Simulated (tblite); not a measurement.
## Run report: CH4ClInO (charge +1), energy and gradient calculation

- system: CH4ClInO, charge +1, multiplicity 2
- method: GFN2-xTB, R-SCC (tblite 0.8.0)

The geometry is that of the parent species in another charge or spin state. The geometry comes from this level: PBE0-D4/def2-TZVP.

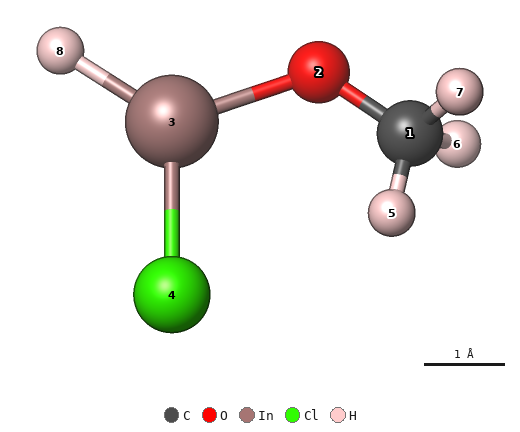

*The structure as given in the input (ball-and-stick view, seen at a tilt; atoms are numbered from 1 in the order of the input). Sticks mark near contacts.*

Bond lengths as drawn: Cl–In 2.33 Å, C–H 1.10 Å, C–O 1.41 Å, H–In 1.69 Å and In–O 1.96 Å.

Input file (xtb_job.py):
```python
import json
import numpy as np
from ase import Atoms
from tblite.ase import TBLite
from ase.units import Hartree
from ase.units import Debye

system = Atoms(
    symbols=["C", "O", "In", "Cl", "H", "H", "H", "H"],
    positions=[
        [0.442800, 1.240100, 0.036500],
        [0.547600, 0.035100, 0.754200],
        [-0.366100, -1.628300, 0.255100],
        [-1.629900, -1.304800, -1.677500],
        [-0.206200, 1.170100, -0.844700],
        [0.041900, 2.024500, 0.688700],
        [1.436500, 1.556100, -0.301200],
        [-0.266600, -3.092900, 1.088700],
    ],
)
start = system.get_positions()

system.calc = TBLite(
    method="GFN2-xTB",
    charge=1,
    multiplicity=2,
    accuracy=0.1,
    verbosity=0,
)
print(f"E: {system.get_potential_energy() / Hartree:.6f} Eh")
print(f"Dipole: {np.linalg.norm(system.get_dipole_moment()) / Debye:.4f} D")
print("Charges:", np.round(system.get_charges(), 4))
print("Forces (eV/angstrom):")
for a, F in zip(system, system.get_forces()):
    print(f"{a.symbol:<2} {F[0]:11.6f} {F[1]:11.6f} {F[2]:11.6f}")
json.dump(dict(energy=system.get_potential_energy(), forces=system.get_forces().tolist(), dipole=system.get_dipole_moment().tolist(), charges=system.get_charges().tolist(),
               symbols=system.get_chemical_symbols(), start=start.tolist(), final=system.positions.tolist()), open("results.json", "w"))
```

Run on 1 thread of Intel Xeon @ 2.50GHz (Skylake/Cascade Lake), 189 GiB of memory available, shared host.

Launched with:
```bash
python xtb_job.py
```

What the program printed:
```
E: -13.520808 Eh
Dipole: 3.0728 D
Charges: [ 0.0171 -0.2245  0.4048  0.0791  0.1518  0.1899  0.1899  0.1917]
Forces (eV/angstrom):
C    -0.041528   -1.319778    0.566469
O     0.201674    2.078772   -0.699705
In   -0.583122   -1.301415   -0.204863
Cl   -0.021625    0.192595   -0.121657
H    -0.194818   -0.117113   -0.219232
H     0.117603    0.212175    0.319448
H     0.341175    0.137412    0.160805
H     0.180642    0.117354    0.198736
```

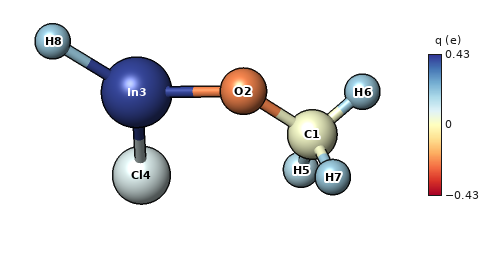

*Mulliken charges, as the colour of each atom (ball-and-stick view, seen at a tilt; atoms are numbered from 1 in the order of the input).*

By element: C +0.02, O −0.22, In +0.40, Cl +0.08 and H +0.15 to +0.19 e.

Summary:

| quantity | value |
| --- | --- |
| outcome | converged |
| total energy | −13.520808 hartree |
| largest force | 2.203 eV/Å |
| peak memory | 0.068 GiB |

Notes:

The record of the run, not the program, notes: no spin polarisation.

The tblite run behind this (8 atoms in its input) took 0.33 s of wall time on one thread of Intel Xeon at 2.5 GHz (Skylake/Cascade Lake). The machine was shared with other jobs.
